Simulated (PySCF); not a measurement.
**CH₆Ge: geometry relaxation**

- system: CH₆Ge, SMILES [CH3][GeH3]
- method: PBE0-D3(BJ)/def2-SVP geometry optimisation, gas phase (PySCF 2.14.0)

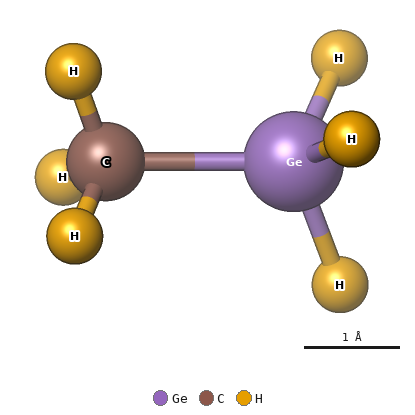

*The structure as given in the input (ball-and-stick view, seen on its broad side). Sticks mark near contacts.*

**The input**
```
{"job": {"xc": "PBE0", "basis": "def2-SVP", "d3": "d3bj", "grid": 2, "kind": "geom", "shake": 0.01}, "charge": 0, "multiplicity": 1}
Ge     0.928516     0.113243     0.035955
C     -1.032605    -0.161340    -0.038126
H      1.531449    -0.702215     1.078975
H      1.265503     1.567802     0.330314
H      1.555445    -0.209338    -1.279825
H     -1.254280    -1.192946    -0.259157
H     -1.474539     0.456573    -0.806745
H     -1.473412     0.099668     0.910709
```

The first line tells a small driver script what to run in PySCF; the rest is the geometry in Å.

Command:
```bash
OMP_NUM_THREADS=1 python <driver script> task.json out
```

**Output**
```
step   0  E = -2118.10009239  max force = 0.028416
step   1  E = -2118.10472924  max force = 0.003792
step   2  E = -2118.10484207  max force = 0.000630
step   3  E = -2118.10484346  max force = 0.000250
optimisation converged
```

**Trajectory as extended XYZ (Å, eV, eV/Å), 4 frames, from step=0 to step=3**
```
8
Properties=species:S:1:pos:R:3:forces:R:3 step=0 energy=-57636.43924
Ge    0.9285    0.1132    0.0360   -1.4612   0.8782  -0.5822
C    -1.0326   -0.1613   -0.0381    1.1214   0.2480  -0.0176
H     1.5314   -0.7022    1.0790    0.6853  -1.0435   1.2506
H     1.2655    1.5678    0.3303   -0.0143   0.3790   0.1028
H     1.5554   -0.2093   -1.2798    0.3480  -0.2800  -0.8188
H    -1.2543   -1.1929   -0.2592   -0.1396  -0.7448  -0.1277
H    -1.4745    0.4566   -0.8067   -0.2253   0.4033  -0.4764
H    -1.4734    0.0997    0.9107   -0.3144   0.1598   0.6692
8
Properties=species:S:1:pos:R:3:forces:R:3 step=1 energy=-57636.56542
Ge    0.9738    0.1552    0.0410    0.1808   0.1090  -0.1008
C    -0.9546   -0.1234   -0.0181   -0.1419  -0.0182  -0.0115
H     1.6083   -0.7265    1.1390   -0.0098   0.0320  -0.0419
H     1.2969    1.6425    0.3534   -0.0391  -0.1934  -0.0420
H     1.6182   -0.2120   -1.3254   -0.0884   0.0511   0.1950
H    -1.1887   -1.1763   -0.2391    0.0323   0.0436   0.0087
H    -1.4120    0.5037   -0.7987    0.0289  -0.0187   0.0273
H    -1.4135    0.1372    0.9481    0.0372  -0.0054  -0.0348
8
Properties=species:S:1:pos:R:3:forces:R:3 step=2 energy=-57636.56849
Ge    0.9748    0.1560    0.0408    0.0091  -0.0085  -0.0052
C    -0.9564   -0.1228   -0.0191   -0.0324  -0.0064   0.0009
H     1.6122   -0.7229    1.1353   -0.0033   0.0003  -0.0031
H     1.2955    1.6310    0.3495    0.0004   0.0147   0.0059
H     1.6137   -0.2078   -1.3142   -0.0023  -0.0045   0.0010
H    -1.1869   -1.1751   -0.2398    0.0095   0.0026   0.0010
H    -1.4121    0.5040   -0.7992    0.0105   0.0013   0.0008
H    -1.4124    0.1379    0.9470    0.0085   0.0004  -0.0013
8
Properties=species:S:1:pos:R:3:forces:R:3 step=3 energy=-57636.56853
Ge    0.9747    0.1562    0.0406    0.0036   0.0029  -0.0006
C    -0.9568   -0.1230   -0.0191   -0.0129  -0.0016   0.0004
H     1.6114   -0.7232    1.1349    0.0001  -0.0006   0.0003
H     1.2952    1.6320    0.3501   -0.0009   0.0002   0.0014
H     1.6129   -0.2086   -1.3143    0.0001  -0.0021  -0.0013
H    -1.1860   -1.1754   -0.2398    0.0038   0.0003   0.0000
H    -1.4112    0.5042   -0.7994    0.0034   0.0006   0.0000
H    -1.4119    0.1379    0.9473    0.0029   0.0003  -0.0001
```

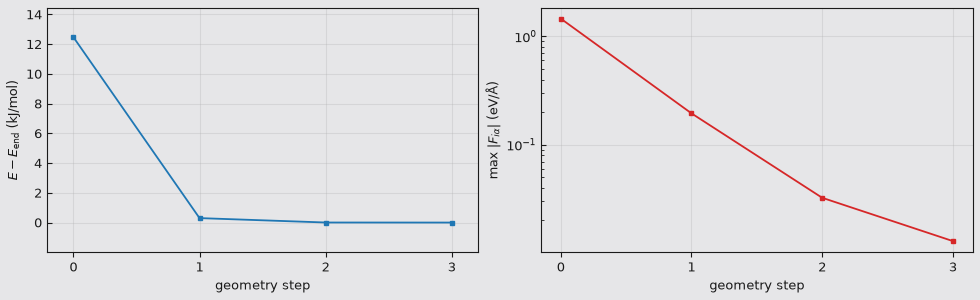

*Progress of the relaxation, step by step (steps are counted from 0).*

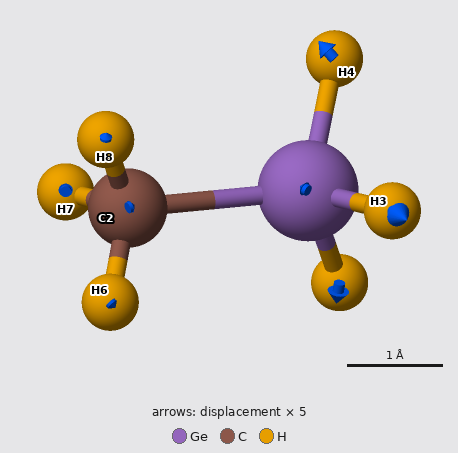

*The starting structure with the displacements as blue arrows, magnified 5 times (ball-and-stick view, seen at a tilt). The two geometries are laid on each other by the best rigid fit.*

The largest move after the best rigid fit is that of H3, 0.068 Å. By element the largest moves are H 0.068 Å, Ge 0.023 Å, C 0.018 Å. Distances before and after: Ge1–H3 1.455 → 1.541 Å, Ge1–H5 1.493 → 1.541 Å, Ge1–C2 1.982 → 1.952 Å, C2–H6 1.078 → 1.099 Å. The energy falls by 12.5 kJ/mol in 3 geometry steps. The largest force component goes from 1.5 to 0.013 eV/Å. (Atoms are counted from 1 in the order of the input.)

**Summary**

```json
{"quantity": "outcome", "value": "converged"}
{"quantity": "total energy", "value": "−2118.104843 hartree"}
{"quantity": "dipole moment", "value": "0.73 D"}
{"quantity": "point group", "value": "C3v"}
{"quantity": "hardware", "value": "1 CPU thread, shared host"}
{"quantity": "wall time", "value": "15 s"}
{"quantity": "peak memory", "value": "0.39 GiB"}
```

Hardware: one thread of Arm Neoverse N1. The machine was shared with other jobs.
